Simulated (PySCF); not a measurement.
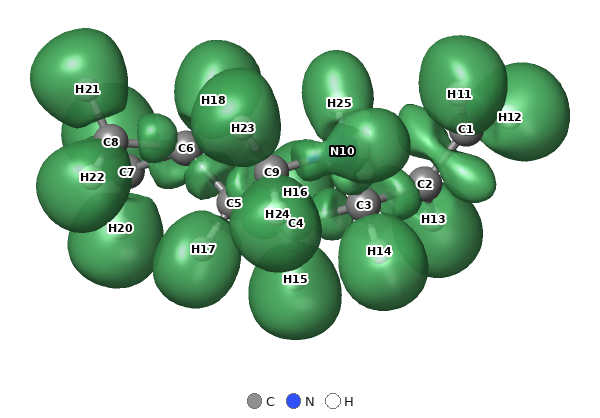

C9H15N. Isosurface of the electron localisation function at 0.75 (green), seen from one side. Only the valence region is drawn (cores and ρ < 0.01 e/Å³ removed).

Geometry: GFN2-xTB.

These are results of PBE0/pcSseg-1, SCF density, gas phase, non-relativistic in PySCF 2.14.0, not measurements.

```xyz
25

C     3.4848   -0.2567   -1.3482
C     2.6763   -0.9708   -0.5879
C     1.6862   -0.4159    0.3860
C     0.2927   -1.0914    0.2745
C    -0.7061    0.0054    0.6921
C    -1.7086    0.3020   -0.3989
C    -2.9594   -0.5161   -0.5121
C    -3.0348    0.9087   -0.0535
C     0.2045    1.2310    0.9728
N     1.4471    1.0143    0.2557
H     3.4972    0.8190   -1.3049
H     4.1781   -0.7202   -2.0298
H     2.6933   -2.0527   -0.6299
H     2.0712   -0.5778    1.4043
H     0.2258   -1.9760    0.9045
H     0.1109   -1.3940   -0.7583
H    -1.2455   -0.2784    1.5982
H    -1.2533    0.6256   -1.3288
H    -3.3322   -0.7614   -1.4950
H    -3.1235   -1.2935    0.2188
H    -3.4592    1.6433   -0.7209
H    -3.2504    1.0960    0.9877
H    -0.2596    2.1711    0.6765
H     0.4426    1.2811    2.0397
H     1.3111    1.2316   -0.7286
```

Q: Describe the localisation domains.

A: The surface consists of nine regions between bonded C–C atoms (shared pairs), 14 regions around hydrogen nuclei and one joined region spread over several atoms (H, N), in which their bonds and any lone pairs are merged. Profiles from the grid: C–C (1.32 Å): the ELF peaks at about 0.90 between the atoms; a short, multiple covalent bond. C–N (1.45 Å): the ELF peaks at about 0.95 between the atoms (a covalent bond).

Time and hardware: the PBE0/pcSseg-1 NMR shielding run behind this (25 atoms in its input) needed 3.3 min of wall time on one thread (processor not recorded).
